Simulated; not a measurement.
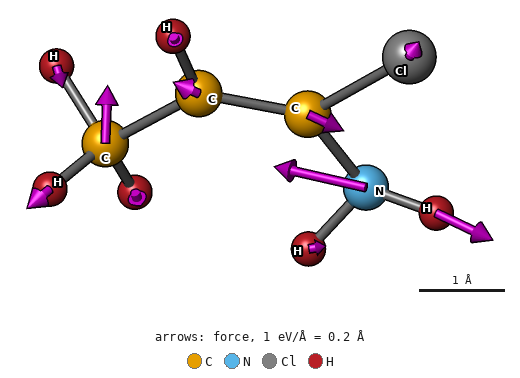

Starting geometry of C3H6ClN with the computed forces as purple arrows. The picture is a ball-and-stick view, seen from a free direction.

The run was meant to prepare an end point of a later path (hydrogen shift) calculation, from a guessed geometry; whether the relaxed structure still is that end point isn't judged here.

Computed with RKS PBE/6-31G* in the program. (no spin polarisation; force threshold 0.02 eV/Å; at most 50 steps)

> Is this structure relaxed? If not, where do the atoms go?

It isn't relaxed: the largest force vector, on the N atom, is 5.99 eV/Å. The final displacements have little in common with the starting forces (cosine between the two patterns 0.09). After 12 accepted moves (13 points after the start) the energy has fallen by 12.2 kcal/mol. The largest force component goes from 5.6 to 0.014 eV/Å. The line search rejected the trial step at point 6 of the run, counted from 0. An H atom moves most after the best rigid fit: 0.50 Å. By element the largest moves are H 0.50 Å, N 0.16 Å, Cl 0.16 Å, C 0.10 Å. Near-neighbour distances that change, for instance: H–N 0.945 → 1.023 Å, C–H 1.049 → 1.104 Å, C–H 1.159 → 1.108 Å, C–Cl 1.732 → 1.768 Å. Among the angles between lasting bonds that change: C–C–H 104.8° → 112.5°, H–N–H 117.5° → 111.1°, H–C–H 112.9° → 106.8°. Among other motions, groups turn about C–C by about 20°. Cost: 11 s on 2 threads of AMD EPYC 9R45 96-Core Processor (Zen 5), with other jobs on the host, peak memory 0.21 GiB.
